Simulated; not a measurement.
## Run report: CH$_{6}$Ge, molecular dynamics (part 2 of 2)

Continued. System: CH$_{6}$Ge. Method: RKS PBE0-D4/def2-SVP.

Geometry of the input (Å):
```
Ge -1.2832  0.7382  0.2325
H  -0.2964  -0.6407  0.5062
C  0.8413  0.1776  -0.0723
H  -1.2257  -0.8206  0.9602
H  -1.6661  -0.0141  -1.1170
H  1.4107  0.5277  0.7870
H  1.0118  0.8400  -0.9206
H  1.2076  -0.8081  -0.3760
```

### The program's output, continued
```
md step    78: t =    39.00 fs  T =   918.1 K  F+E_penalty+E_count = -57634.33028695 eV  E_kin = 0.712052 eV  conserved = -57633.60576168 eV  (25 SCF iters, 3 dispersion substeps)
md step    79: t =    39.50 fs  T =   888.1 K  F+E_penalty+E_count = -57634.30805075 eV  E_kin = 0.688763 eV  conserved = -57633.60558493 eV  (25 SCF iters, 3 dispersion substeps)
these checks for a lower state are left out or cut short: starts, cluster_reference, orbital_swaps, neighbouring_geometries, increment
836 factors; integrals over basis functions are off by at most 6.6e-4 eV
mean field -57634.23638550 eV, -2118.0191212786 hartree, gradient 4.8e-5 eV, S^2 0.000000; 0 other end points of the search recorded, 0 dependent functions left out
the calculation of the forces begins
reference -57634.23641090 eV, -2118.0191222119 hartree; 22, 22 occupied and 54, 54 virtual orbitals, 836 factors
836 factors; integrals over basis functions are off by at most 6.6e-4 eV
mean field -57634.23638550 eV, -2118.0191212786 hartree, gradient 4.8e-5 eV, S^2 0.000000; 1 other end points of the search recorded, 0 dependent functions left out
the calculation of the forces begins
reference -57634.23641090 eV, -2118.0191222119 hartree; 22, 22 occupied and 54, 54 virtual orbitals, 836 factors
md step    80: t =    40.00 fs  T =   913.0 K  F+E_penalty+E_count = -57634.32874431 eV  E_kin = 0.708050 eV  conserved = -57633.60573547 eV  (24 SCF iters, 3 dispersion substeps)
```

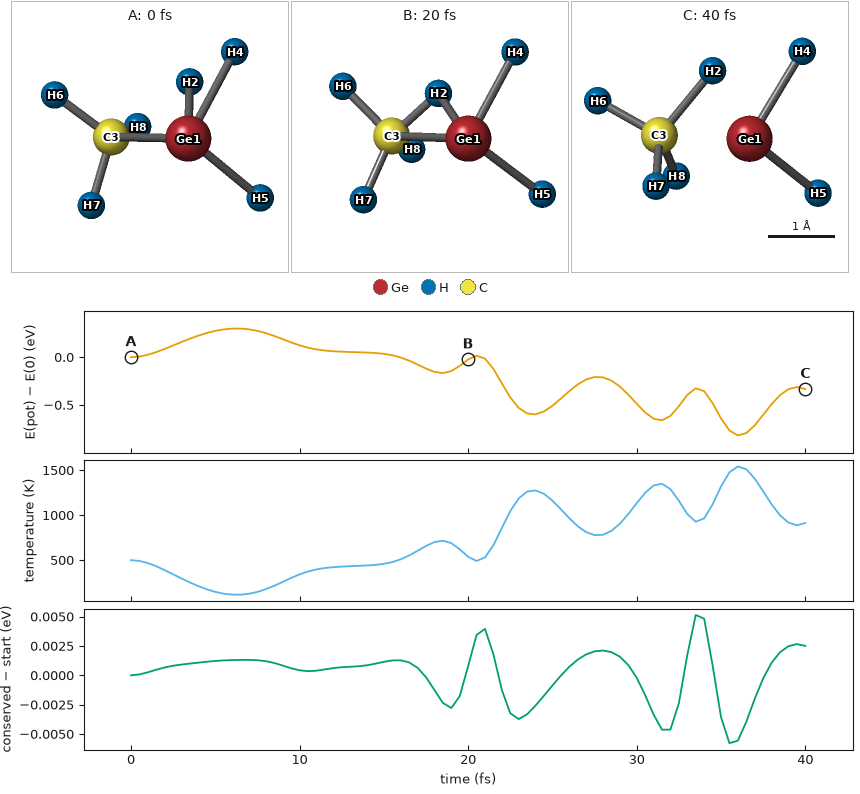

Frames of the molecular dynamics (ball-and-stick, seen at a tilt) above the curves, on which the letters mark them. The trajectory kept here has 81 frames over 40 fs. The temperature starts at 500 K, ranges from 116 to 1543 K and averages 1054 K over the second half. The potential energy ends 0.333 eV below its first value. The conserved quantity stays within 0.011 eV. After an unweighted best fit of the last frame on the first, the root-mean-square displacement is 0.60 Å, and H4 has moved furthest (1.04 Å).

```
Total energy: -57634.32876971 eV, -2118.0225163356 hartree
Atom 0 at    -1.358653     0.756739     0.234674 Å, force    -0.488266     0.648521    -0.632347 eV/Å
Atom 1 at     0.497407    -0.710877     0.693432 Å, force     1.756809     1.902732    -2.598080 eV/Å
Atom 2 at     1.216949     0.029256    -0.092439 Å, force    -1.825362    -0.784999     1.504886 eV/Å
Atom 3 at    -1.881671    -0.295342     1.260363 Å, force     0.080943    -0.635513     0.292143 eV/Å
Atom 4 at    -1.543315    -0.203123    -1.057956 Å, force     0.019709     0.108298     0.377735 eV/Å
Atom 5 at     2.093901     0.252563     0.546593 Å, force    -0.449792     0.582931    -0.188001 eV/Å
Atom 6 at     0.649231     0.950714    -0.531809 Å, force     1.221997    -1.100242     1.146711 eV/Å
Atom 7 at     1.586015    -0.480399    -0.988160 Å, force    -0.316038    -0.721729     0.096953 eV/Å
Dipole moment:     0.360737    -0.107785    -0.020838 e Å
```

### Trajectory as extended XYZ (Å, eV, eV/Å), 12 of the 81 frames kept, from step=0 to step=80
```
8
Properties=species:S:1:pos:R:3:forces:R:3 step=0 time_fs=0.0 energy=-57633.99603 temperature=500.0
Ge   -1.2832    0.7382    0.2325   -0.0352   0.0306   0.0044
H    -0.2964   -0.6407    0.5062    0.1173  -0.0232  -0.0397
C     0.8413    0.1776   -0.0723   -0.3423  -0.0378   0.0939
H    -1.2257   -0.8206    0.9602   -0.0680  -0.0100   0.0457
H    -1.6661   -0.0141   -1.1170   -0.0146   0.0032  -0.0292
H     1.4107    0.5277    0.7870    0.1889   0.1064   0.2416
H     1.0118    0.8400   -0.9206    0.0622   0.1898  -0.2429
H     1.2076   -0.8081   -0.3760    0.0917  -0.2591  -0.0737
8
Properties=species:S:1:pos:R:3:forces:R:3 step=7 time_fs=3.5 energy=-57633.80214 temperature=251.3
Ge   -1.2844    0.7396    0.2318    0.0578  -0.4665  -0.0927
H    -0.3106   -0.6730    0.4733    0.0543   0.3021   0.3209
C     0.8577    0.1629   -0.0730   -0.5771   0.0727   0.1543
H    -1.2131   -0.8015    1.0318   -0.0863   0.0488  -0.2225
H    -1.6220   -0.0719   -1.1165   -0.1016   0.1689   0.1702
H     1.3908    0.6096    0.7885    0.1272  -0.9670   0.0106
H     0.9538    0.9586   -0.8155    0.1627  -0.3646  -0.7339
H     1.1334   -0.8644   -0.4615    0.3629   1.2055   0.3931
8
Properties=species:S:1:pos:R:3:forces:R:3 step=15 time_fs=7.5 energy=-57633.72062 temperature=146.8
Ge   -1.2857    0.7403    0.2308    0.0500  -0.5544  -0.0115
H    -0.3159   -0.6687    0.4795    0.2506   0.3749   0.3808
C     0.8686    0.1509   -0.0724   -1.3838   2.5064  -0.0668
H    -1.2122   -0.7729    1.0830   -0.1571   0.0657  -0.2998
H    -1.5868   -0.1151   -1.0941   -0.2011   0.1794   0.1186
H     1.3904    0.5750    0.7961    0.3457  -0.9383   0.1547
H     0.9111    1.0280   -0.7825    0.2218  -1.2217  -0.0475
H     1.1071   -0.7993   -0.5183    0.8739  -0.4119  -0.2286
8
Properties=species:S:1:pos:R:3:forces:R:3 step=22 time_fs=11.0 energy=-57633.91476 temperature=396.9
Ge   -1.2867    0.7400    0.2299   -0.1326  -0.1995   0.1654
H    -0.2881   -0.6195    0.5288    0.6380   0.2541  -0.0082
C     0.8649    0.1609   -0.0720   -0.9870  -0.6002   0.6248
H    -1.2304   -0.7400    1.0925   -0.1884   0.0462  -0.1297
H    -1.5804   -0.1318   -1.0609   -0.2355   0.0407  -0.1214
H     1.4304    0.4318    0.8194    0.3336  -0.1567   0.0904
H     0.9018    0.9657   -0.7767    0.3657   0.6688  -0.7702
H     1.1797   -0.7585   -0.5807    0.2062  -0.0534   0.1490
8
Properties=species:S:1:pos:R:3:forces:R:3 step=29 time_fs=14.5 energy=-57633.95211 temperature=447.4
Ge   -1.2880    0.7394    0.2293   -0.5886   0.0627   0.2796
H    -0.1864   -0.5377    0.5737    0.9627   0.3794  -0.7620
C     0.8527    0.1674   -0.0665    0.8678  -1.8464   0.2896
H    -1.2705   -0.7009    1.0874   -0.2262   0.1023   0.0972
H    -1.6003   -0.1429   -1.0404   -0.1498  -0.0291  -0.2274
H     1.5013    0.2696    0.8424   -0.3110   0.6144  -0.7736
H     0.9322    0.9518   -0.8361    0.1478   0.2543   0.5286
H     1.2743   -0.7258   -0.6266   -0.7027   0.4624   0.5680
8
Properties=species:S:1:pos:R:3:forces:R:3 step=36 time_fs=18.0 energy=-57634.14935 temperature=701.0
Ge   -1.2903    0.7389    0.2291   -1.4473   0.1506   0.2678
H     0.0218   -0.4130    0.5325    0.0160  -0.0086  -0.7760
C     0.8484    0.1575   -0.0579    2.4637  -0.4068  -0.5612
H    -1.3393   -0.6485    1.0923   -0.3844   0.2390   0.1964
H    -1.6367   -0.1555   -1.0441    0.0509   0.0929  -0.0926
H     1.5482    0.1769    0.7926    0.1514   1.1310  -0.0767
H     0.9748    0.9697   -0.8409   -0.5183  -0.3539   1.4240
H     1.3004   -0.6584   -0.6206   -0.3321  -0.8443  -0.3817
8
Properties=species:S:1:pos:R:3:forces:R:3 step=44 time_fs=22.0 energy=-57634.26932 temperature=858.1
Ge   -1.2958    0.7387    0.2294   -1.7342   0.6046  -0.1074
H     0.1457   -0.3431    0.4655   -2.8825  -1.6799   1.5151
C     0.8810    0.1433   -0.0594    4.9305  -0.9529  -1.0837
H    -1.4658   -0.5612    1.1257   -0.1470  -0.0920   0.2601
H    -1.6708   -0.1559   -1.0597    0.2005   0.1924   0.1235
H     1.6270    0.2208    0.7275    0.3295   0.5939   0.3980
H     0.9558    0.9788   -0.6883   -0.5506   1.6032  -0.7890
H     1.2824   -0.6819   -0.6593   -0.1460  -0.2693  -0.3166
8
Properties=species:S:1:pos:R:3:forces:R:3 step=51 time_fs=25.5 energy=-57634.42886 temperature=1067.0
Ge   -1.3035    0.7395    0.2295   -1.4319   0.9448  -0.1222
H    -0.0149   -0.4464    0.5389    2.1458   0.8195  -0.9591
C     0.9544    0.1235   -0.0712   -0.1524  -0.9140   0.6779
H    -1.5973   -0.4920    1.1858    0.0352  -0.2502   0.1714
H    -1.6774   -0.1346   -1.0609    0.1918   0.0481   0.1129
H     1.7277    0.3326    0.7100   -0.5885  -0.4475  -0.2251
H     0.8698    1.1148   -0.5976   -0.1409  -1.1411   0.0317
H     1.2495   -0.7387   -0.7320   -0.0591   0.9404   0.3125
8
Properties=species:S:1:pos:R:3:forces:R:3 step=58 time_fs=29.0 energy=-57634.30277 temperature=905.5
Ge   -1.3136    0.7417    0.2295   -1.3188   0.7966   0.5329
H     0.0336   -0.4721    0.5213    2.4425   0.9811  -0.8188
C     1.0280    0.0952   -0.0764   -2.5845   1.2012   0.9397
H    -1.7243   -0.4467    1.2618    0.2671   0.0779  -0.2816
H    -1.6622   -0.1090   -1.0513    0.1173  -0.2217  -0.1169
H     1.7752    0.3986    0.6759   -0.0411  -0.8386   0.0349
H     0.7697    1.1476   -0.5196    0.4303  -2.1105   0.0783
H     1.2168   -0.7082   -0.7828    0.6872   0.1140  -0.3684
8
Properties=species:S:1:pos:R:3:forces:R:3 step=65 time_fs=32.5 energy=-57634.50827 temperature=1161.0
Ge   -1.3259    0.7453    0.2303   -1.3708   0.7314   0.7856
H     0.3258   -0.4072    0.4316   -2.2071  -1.8559   2.1982
C     1.0809    0.0749   -0.0740    1.5582  -0.0937  -1.1250
H    -1.8203   -0.3955    1.3072    0.4235   0.1336  -0.5111
H    -1.6329   -0.1080   -1.0532    0.0699  -0.3485  -0.1436
H     1.8230    0.3753    0.6470    0.8364  -0.3863   0.2463
H     0.7077    0.9829   -0.4472   -0.2161   1.6459  -1.2738
H     1.2594   -0.6524   -0.8672    0.9061   0.1735  -0.1768
8
Properties=species:S:1:pos:R:3:forces:R:3 step=73 time_fs=36.5 energy=-57634.78969 temperature=1511.5
Ge   -1.3425    0.7508    0.2326   -0.9592   0.6462   0.0093
H     0.4325   -0.5524    0.5812    0.5986   0.3122  -0.8326
C     1.1537    0.0532   -0.0829   -0.8802  -0.7649   0.2737
H    -1.8726   -0.3245    1.2930    0.2903  -0.2797  -0.1535
H    -1.5890   -0.1513   -1.0693    0.0624  -0.0960   0.2373
H     1.9695    0.2978    0.6277   -0.1277   0.2138  -0.6545
H     0.6295    0.9514   -0.5024    0.8941  -0.1326   0.3766
H     1.4216   -0.5647   -0.9714    0.1217   0.1011   0.7436
8
Properties=species:S:1:pos:R:3:forces:R:3 step=80 time_fs=40.0 energy=-57634.32874 temperature=913.0
Ge   -1.3587    0.7567    0.2347   -0.4883   0.6485  -0.6323
H     0.4974   -0.7109    0.6934    1.7568   1.9027  -2.5981
C     1.2169    0.0293   -0.0924   -1.8254  -0.7850   1.5049
H    -1.8817   -0.2953    1.2604    0.0809  -0.6355   0.2921
H    -1.5433   -0.2031   -1.0580    0.0197   0.1083   0.3777
H     2.0939    0.2526    0.5466   -0.4498   0.5829  -0.1880
H     0.6492    0.9507   -0.5318    1.2220  -1.1002   1.1467
H     1.5860   -0.4804   -0.9882   -0.3160  -0.7217   0.0970
```

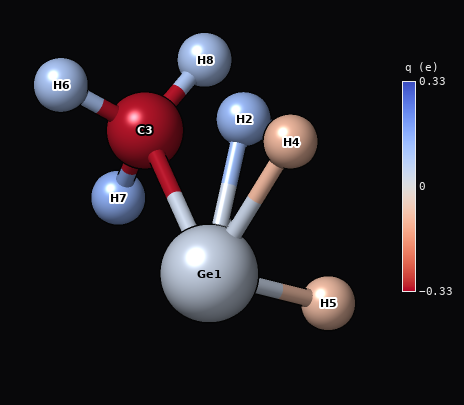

Mulliken charges, as the colour of each atom (ball-and-stick view, seen at a tilt; atoms are numbered from 1 in the order of the input). By element: Ge +0.04, H −0.10 to +0.15 and C −0.32 e.

### Results in brief

```tsv
quantity	value
outcome	finished
mean temperature over the second half	1054 K
trajectory	80 steps, 40 fs
ensemble	nvt_nose_hoover
temperature in the input	500 K
time step	0.5 fs
potential energy (last step)	−57634.3288 eV
mean-field energy (last step)	−57634.2364 eV
dispersion energy (last step)	−0.0924 eV
SCF solution under orbital rotations (last step)	stable
largest force (length of the vector) (last step)	3.668 eV/Å
dipole moment (last step)	1.81 D
hardware	2 threads of Arm Neoverse V1, 23 GiB of memory available, shared host
wall time	1.7 min (CPU time 3.2 min)
peak memory	0.37 GiB
```

### Notes

So short a trajectory is not equilibrated. The mean temperature stays far from the 500 K of the thermostat over the second half: the run isn't equilibrated.
